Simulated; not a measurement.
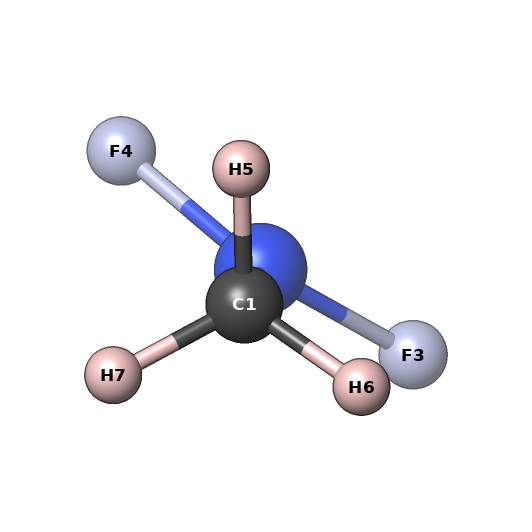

Si2 lies behind C1. The molecule seen nearly along the C1–Si2 bond, C1 in front. Atoms fade into the background with distance from the viewer. State: charge +1, singlet. The computed structure is the end point of a PBE0-D4/def2-TZVP optimisation. No frequency run is at hand to confirm it as a minimum.

> What is the torsion angle H5–C1–Si2–F3? The sign is positive where the front bond must turn clockwise to cover the back bond.

125°, anticlinal.

Cost: the PBE0-D4/def2-TZVP run behind this (7 atoms in its input) needed 30 s (wall time) on 2 threads of Intel Xeon Platinum 8259CL. The host was shared, and the program was a development build.
